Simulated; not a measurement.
Single-point calculation, with input and output: EuTe2 (part 1 of 2)

- system: EuTe2 (I4/mcm, 6 atoms in the cell)
- method: DFT PBE+U, scalar-relativistic, plane waves, PAW, Ueff = 6 eV on Eu f, spin-polarised

Figures and captions count atoms from 1; the log counts them from 0 in places.

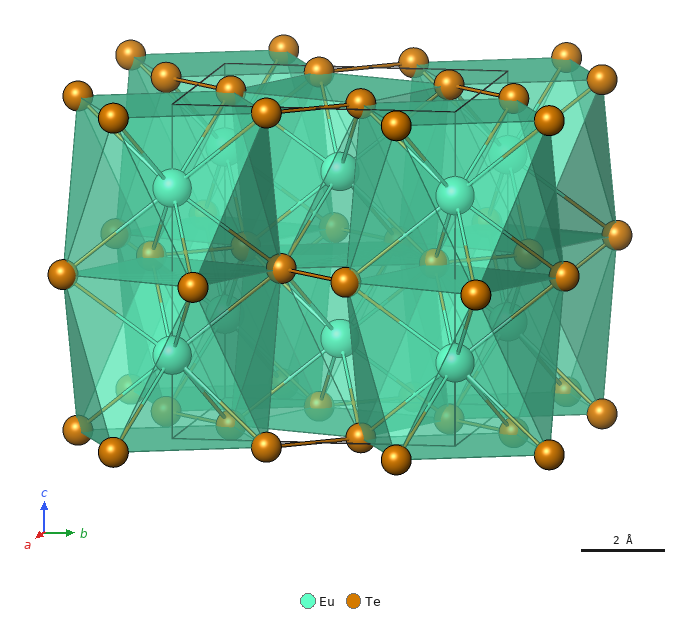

**Figure 1.** The input geometry (polyhedral view of the cell 2 times as large as that of the calculation, set on its symmetry axes, seen slightly off an axis; polyhedra are completed across the faces of the cell).

The input:
```yaml
crystal:
  lattice:
    - [-3.48555, 3.48555, 4.09]
    - [3.48555, -3.48555, 4.09]
    - [3.48555, 3.48555, -4.09]
  atoms:
    - { symbol: Eu, position: [0.75, 0.75, 0.0], spin: 6.0 }
    - { symbol: Eu, position: [0.25, 0.25, 0.0], spin: 6.0 }
    - { symbol: Te, position: [0.3593, 0.1407, 0.5] }
    - { symbol: Te, position: [0.6407, 0.8593, 0.5] }
    - { symbol: Te, position: [0.1407, 0.6407, 0.7814] }
    - { symbol: Te, position: [0.8593, 0.3593, 0.2186] }
basis:
  ecutwfc: 420
  ecutrho_ratio: 4
kpoints:
  mp_grid: { grid: [3, 3, 3] }
hamiltonian:
  xc: pbe
  hubbard: { sites: [{ species: Eu, l: f, u_eff: 6.0 }] }
scf:
  occupations: { method: gaussian, width: 0.05 }
output:
  forces: true
  stress: true
  eigenvalues: true
  populations: true
  hubbard: { sites: [{ species: Eu, l: f }] }
magnetization:
  spin_polarized: true
```

Command:
```bash
dft run input.yaml --threads 8 --pin off --max-ram 22528MiB --backend cpu --events-out ev --progress --plain --runs-dir out
```

What the program printed:
```
Eu: projections on atomic orbitals take those of the free atom [Kr 4d10] 4f7 5s2 5p6 5d0 6s2, of charge +0.00 (hamiltonian.pseudopotentials.projection_atoms); the dataset's partial waves leave at most 1.0e-3 of an orbital's norm unspanned inside its sphere
Te: projections on atomic orbitals take those of the free atom [Kr] 4d10 5s2 5p4, of charge +0.00 (hamiltonian.pseudopotentials.projection_atoms); the dataset's partial waves leave at most 7.8e-6 of an orbital's norm unspanned inside its sphere
Engine: dft, x86_64-unknown-linux-gnu
Pseudopotentials: kind: paw
Pseudopotential: Eu, paw, valence charge 17, recommended cutoff 420 eV (normal), Eu.paw
Pseudopotential: Te, paw, valence charge 16, recommended cutoff 420 eV (normal), Te.paw
Functional definition: PBE
  parameter kappa = 0.804
  parameter beta = 0.06672455060314922
  exchange = pbe_x(kappa = kappa, mu = beta*pi^2/3)
  correlation = pbe_c(beta = beta)
Crystal: 6 atoms, lattice volume = 198.759 Å³
Basis set: ecut = 420 eV, 3881 PW (Γ), exchange–correlation on 90×90×90 points (8 copies of the dense FFT grid, shifted against one another)
Bands: 67, of which v1, the nominal top of the filled ones, is band 49 counted from 1 (48 counted from 0)
Symmetry: 16 space group operations
Space group: I4/mcm (ITA 140), of the structure as read, at distance tolerance 5.8e-5 Å
Magnetic group: BNS 140.541 (UNI 1201), of the structure as read, at distance tolerance 5.8e-5 Å
k-points: 6 of 27
Non-local potential: Eu, projectors of the file, l = 0: 3, l = 1: 2, l = 2: 2, l = 3: 3
Non-local potential: Te, projectors of the file, l = 0: 2, l = 1: 2, l = 2: 2, l = 3: 2
PAW form: soft (Blöchl's): semilocal exchange-correlation on the pseudo side does not see the compensation charge
PAW one-centre angular grid: Eu, 590 points (default); XC on 64 Gauss nodes
PAW one-centre angular grid: Te, 590 points (default); XC on 64 Gauss nodes
Initial density: superposition of atomic densities (chi_scale 0.1, normalization cell)
Initial wavefunctions: pseudopotential atomic-orbital guess
Functional: x = pbe(κ = 0.804, μ = 0.2195149727645171), c = pbe(β = 0.06672455060314922)
SCF iter   1: F=—  HF=-45454.674324 eV  |F-HF|=—  |Δ(HF+E_count)|=         —  Δρ=1.54e-2 (↑1.21e-2 ↓1.54e-2)  dr2=1.02e0  dr2_m=1.58e-1  M=12.768 μB ∫|m|=12.875 μB  β_m=0.30  ethr=3.10e-3  ⟨swp⟩=6.3  Hψ=3310  notcnv=0
preconditioner: auto → Resta (q_TF=auto, 2.425 Å⁻¹)  ε∞=4.9  [insulator: Δε(μ)=0.068 eV  Ē_g=8.648 eV  σ=0.050 eV  W_gap=0.56  n_scr=50 (ndim 8)  ℏωp=17.1 eV  f_vac=0.000  D(μ)=8.24/eV (n_scr^D=62)  ε∞_Penn≈4.9]
spin=Collinear: Resta preconditioning applied to the charge; magnetization (m = ρ↑ − ρ↓) channel mixes plain (no charge-response kernel on spin).
SCF iter   2: F=—  HF=-45454.794651 eV  |F-HF|=—  |Δ(HF+E_count)|=   1.20e-1  Δρ=1.13e-2 (↑8.61e-3 ↓1.13e-2)  dr2=5.54e-1  dr2_m=8.20e-2  M=12.851 μB ∫|m|=12.957 μB  β_m=0.65  ethr=1.05e-3  ⟨swp⟩=2.6  Hψ=1168  notcnv=0  defer=1
preconditioner: auto → Kerker (q_TF=auto, 2.425 Å⁻¹)  [metal: Δε(μ)=0.044 eV  Ē_g=8.599 eV  σ=0.050 eV  W_gap=0.44  n_scr=50 (ndim 8)  ℏωp=17.1 eV  f_vac=0.000  D(μ)=8.66/eV (n_scr^D=62)]
spin=Collinear: Kerker preconditioning applied to the charge; magnetization (m = ρ↑ − ρ↓) channel mixes plain (no charge-response kernel on spin).
SCF iter   3: F=—  HF=-45454.923289 eV  |F-HF|=—  |Δ(HF+E_count)|=   1.29e-1  Δρ=1.92e-3 (↑1.92e-3 ↓1.71e-3)  dr2=1.30e-2  dr2_m=3.12e-3  M=13.311 μB ∫|m|=13.402 μB  β_m=0.61  ethr=5.66e-4  ⟨swp⟩=3.5  Hψ=1611  notcnv=0
SCF iter   4: F=—  HF=-45455.463155 eV  |F-HF|=—  |Δ(HF+E_count)|=   5.40e-1  Δρ=9.74e-3 (↑9.74e-3 ↓1.83e-3)  dr2=1.97e-1  dr2_m=4.61e-2  M=13.612 μB ∫|m|=13.706 μB  β_m=0.61  ethr=1.32e-5  ⟨swp⟩=2.3  Hψ=1655  notcnv=0
SCF iter   5: F=—  HF=-45455.523936 eV  |F-HF|=—  |Δ(HF+E_count)|=   6.08e-2  Δρ=8.50e-3 (↑8.50e-3 ↓1.48e-3)  dr2=1.50e-1  dr2_m=3.56e-2  M=13.624 μB ∫|m|=13.723 μB  β_m=0.80  ethr=1.32e-5  ⟨swp⟩=2.3  Hψ=1473  notcnv=0
SCF iter   6: F=—  HF=-45455.832373 eV  |F-HF|=—  |Δ(HF+E_count)|=   3.08e-1  Δρ=5.73e-3 (↑5.73e-3 ↓6.53e-4)  dr2=7.40e-2  dr2_m=1.50e-2  M=13.680 μB ∫|m|=13.795 μB  β_m=0.75  ethr=1.32e-5  ⟨swp⟩=3.8  Hψ=1861  notcnv=0
SCF iter   7: F=—  HF=-45455.967034 eV  |F-HF|=—  |Δ(HF+E_count)|=   1.35e-1  Δρ=3.51e-3 (↑3.51e-3 ↓3.87e-4)  dr2=3.02e-2  dr2_m=5.73e-3  M=13.701 μB ∫|m|=13.820 μB  β_m=0.74  ethr=1.32e-5  ⟨swp⟩=3.4  Hψ=1890  notcnv=0
SCF iter   8: F=—  HF=-45456.042082 eV  |F-HF|=—  |Δ(HF+E_count)|=   7.50e-2  Δρ=1.65e-3 (↑1.65e-3 ↓2.37e-4)  dr2=6.92e-3  dr2_m=1.34e-3  M=13.704 μB ∫|m|=13.822 μB  β_m=0.68  ethr=1.32e-5  ⟨swp⟩=3.2  Hψ=1809  notcnv=0
SCF iter   9: F=—  HF=-45456.243396 eV  |F-HF|=—  |Δ(HF+E_count)|=   2.01e-1  Δρ=2.05e-3 (↑2.05e-3 ↓9.18e-5)  dr2=1.01e-2  dr2_m=1.98e-3  M=13.704 μB ∫|m|=13.833 μB  β_m=0.56  ethr=7.06e-6  ⟨swp⟩=3.6  Hψ=1963  notcnv=0
SCF iter  10: F=—  HF=-45456.252202 eV  |F-HF|=—  |Δ(HF+E_count)|=   8.81e-3  Δρ=1.82e-3 (↑1.82e-3 ↓1.06e-4)  dr2=7.97e-3  dr2_m=1.59e-3  M=13.704 μB ∫|m|=13.833 μB  β_m=0.49  ethr=7.06e-6  ⟨swp⟩=2.0  Hψ=918  notcnv=0
SCF iter  11: F=—  HF=-45456.235942 eV  |F-HF|=—  |Δ(HF+E_count)|=   1.63e-2  Δρ=2.17e-3 (↑2.17e-3 ↓1.07e-4)  dr2=1.13e-2  dr2_m=2.21e-3  M=13.704 μB ∫|m|=13.833 μB  β_m=0.34  ethr=7.06e-6  ⟨swp⟩=2.3  Hψ=1110  notcnv=0
SCF iter  12: F=—  HF=-45456.277532 eV  |F-HF|=—  |Δ(HF+E_count)|=   4.16e-2  Δρ=1.55e-3 (↑1.55e-3 ↓7.44e-5)  dr2=5.53e-3  dr2_m=1.13e-3  M=13.704 μB ∫|m|=13.832 μB  β_m=0.33  ethr=7.06e-6  ⟨swp⟩=2.8  Hψ=1471  notcnv=0
SCF iter  13: F=—  HF=-45456.287155 eV  |F-HF|=—  |Δ(HF+E_count)|=   9.62e-3  Δρ=1.32e-3 (↑1.32e-3 ↓8.38e-5)  dr2=4.18e-3  dr2_m=8.30e-4  M=13.704 μB ∫|m|=13.831 μB  β_m=0.27  ethr=5.64e-6  ⟨swp⟩=1.7  Hψ=909  notcnv=0
SCF iter  14: F=—  HF=-45456.309002 eV  |F-HF|=—  |Δ(HF+E_count)|=   2.18e-2  Δρ=9.27e-4 (↑9.27e-4 ↓8.82e-5)  dr2=2.03e-3  dr2_m=4.17e-4  M=13.704 μB ∫|m|=13.830 μB  β_m=0.45  ethr=4.26e-6  ⟨swp⟩=2.7  Hψ=1328  notcnv=0
SCF iter  15: F=—  HF=-45456.338481 eV  |F-HF|=—  |Δ(HF+E_count)|=   2.95e-2  Δρ=5.11e-4 (↑5.11e-4 ↓6.85e-5)  dr2=6.15e-4  dr2_m=1.28e-4  M=13.704 μB ∫|m|=13.830 μB  β_m=0.87  ethr=2.07e-6  ⟨swp⟩=2.5  Hψ=1669  notcnv=0
SCF iter  16: F=—  HF=-45456.370217 eV  |F-HF|=—  |Δ(HF+E_count)|=   3.17e-2  Δρ=1.56e-4 (↑1.56e-4 ↓1.91e-5)  dr2=5.19e-5  dr2_m=1.16e-5  M=13.704 μB ∫|m|=13.830 μB  β_m=0.94  ethr=6.27e-7  ⟨swp⟩=2.9  Hψ=1757  notcnv=0
SCF iter  17: F=—  HF=-45457.309460 eV  |F-HF|=—  |Δ(HF+E_count)|=         —  Δρ=4.22e-2 (↑4.22e-2 ↓1.13e-3)  dr2=3.78e0  dr2_m=8.15e-1  M=14.000 μB ∫|m|=14.412 μB  β_m=0.94  ethr=5.30e-8  ⟨swp⟩=2.5  Hψ=1560  notcnv=0
Mixer restart at iter 17: flushing history
SCF iter  18: F=—  HF=-45460.193905 eV  |F-HF|=—  |Δ(HF+E_count)|=    2.88e0  Δρ=1.57e-2 (↑1.57e-2 ↓4.17e-3)  dr2=3.64e-1  dr2_m=1.14e-1  M=14.000 μB ∫|m|=14.348 μB  β_m=0.78  ethr=5.30e-8  ⟨swp⟩=22.0  Hψ=7454  notcnv=2  defer=2
SCF iter  19: F=—  HF=-45459.152863 eV  |F-HF|=—  |Δ(HF+E_count)|=    1.04e0  Δρ=8.61e-3 (↑8.61e-3 ↓2.44e-3)  dr2=3.58e-1  dr2_m=2.19e-2  M=14.000 μB ∫|m|=14.388 μB  β_m=0.81  ethr=5.30e-8  ⟨swp⟩=10.6  Hψ=5226  notcnv=0  defer=27
SCF iter  20: F=—  HF=-45459.093325 eV  |F-HF|=—  |Δ(HF+E_count)|=   5.95e-2  Δρ=1.34e-3 (↑1.34e-3 ↓1.27e-3)  dr2=3.04e-2  dr2_m=4.98e-5  M=14.000 μB ∫|m|=14.342 μB  β_m=0.90  ethr=5.30e-8  ⟨swp⟩=8.8  Hψ=4329  notcnv=0  defer=20
SCF iter  21: F=—  HF=-45459.099479 eV  |F-HF|=—  |Δ(HF+E_count)|=   6.15e-3  Δρ=1.20e-3 (↑1.20e-3 ↓5.27e-4)  dr2=8.24e-3  dr2_m=4.03e-4  M=14.000 μB ∫|m|=14.332 μB  β_m=0.87  ethr=5.30e-8  ⟨swp⟩=5.4  Hψ=2960  notcnv=0  defer=8
SCF iter  22: F=—  HF=-45459.097915 eV  |F-HF|=—  |Δ(HF+E_count)|=   1.56e-3  Δρ=4.00e-4 (↑4.00e-4 ↓1.45e-4)  dr2=6.32e-4  dr2_m=5.62e-5  M=14.000 μB ∫|m|=14.323 μB  β_m=0.92  ethr=5.30e-8  ⟨swp⟩=5.8  Hψ=2856  notcnv=0  defer=8
SCF iter  23: F=—  HF=-45459.098245 eV  |F-HF|=—  |Δ(HF+E_count)|=   3.30e-4  Δρ=2.82e-4 (↑2.82e-4 ↓5.31e-5)  dr2=1.58e-4  dr2_m=3.72e-5  M=14.000 μB ∫|m|=14.318 μB  β_m=0.96  ethr=5.30e-8  ⟨swp⟩=4.2  Hψ=1961  notcnv=0  defer=8
Initial density: handed on by an earlier stage of this run
iter 1 solved again at ethr=1.96e-7 eV; its pass at ethr=1.02e-6 eV (dr2=1.92e-4 eV) is discarded
```

A run of the PBE+U single point behind this (6 atoms in its input) took 14 s on 8 threads of Intel Xeon Platinum 8488C (Sapphire Rapids), with a peak memory of 0.95 GiB. The host was shared with other jobs. The program was a development build.
